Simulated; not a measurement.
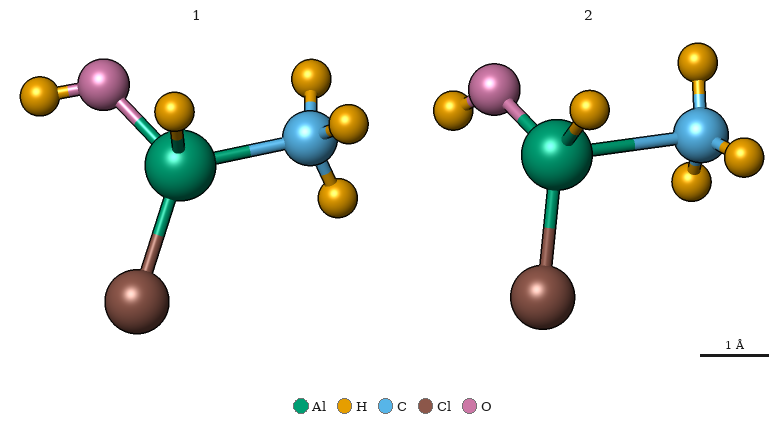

Two geometries of CH₅AlClO (multiplicity 2), drawn at one scale. One is the start of a relaxation, the other its converged end. Style: ball-and-stick. Shown face on.

Theory: UKS PBE0-D4/def2-SVP. Settings: collinear spin; force threshold 0.03 eV/Å; at most 50 steps.

### Which one is relaxed?

Structure 2 is the relaxed one. The run was meant to prepare an end point of a later path (reaction) calculation, from a guessed geometry; whether the relaxed structure still is that end point isn't judged here. An H atom moves most after the best rigid fit: 0.82 Å. Largest moves by element: H 0.82 Å, Al 0.49 Å, Cl 0.34 Å, O 0.16 Å, C 0.07 Å. Some distances before and after: Al–C 1.994 → 2.299 Å, Al–O 1.732 → 1.706 Å, Al–H 1.603 → 1.592 Å, C–H 1.101 → 1.094 Å. Bond angles that change, for instance: H–Al–O 83.1° → 117.2°, C–Al–Cl 119.1° → 101.5°, C–Al–O 116.1° → 102.5°. Over 14 geometry steps the energy falls by 0.395 eV. The largest force component goes from 1.3 to 0.029 eV/Å.

The PBE0-D4/def2-SVP relaxation behind this (9 atoms in its input) took 46 s of wall time on 4 threads of Arm Neoverse N1, with a peak memory of 0.25 GiB. Command: `dft run input.yaml --threads 4 --pin off --max-ram 5120MiB --backend cpu --events-out ev --progress --plain --runs-dir out`. The host was shared, and the program was a development build.
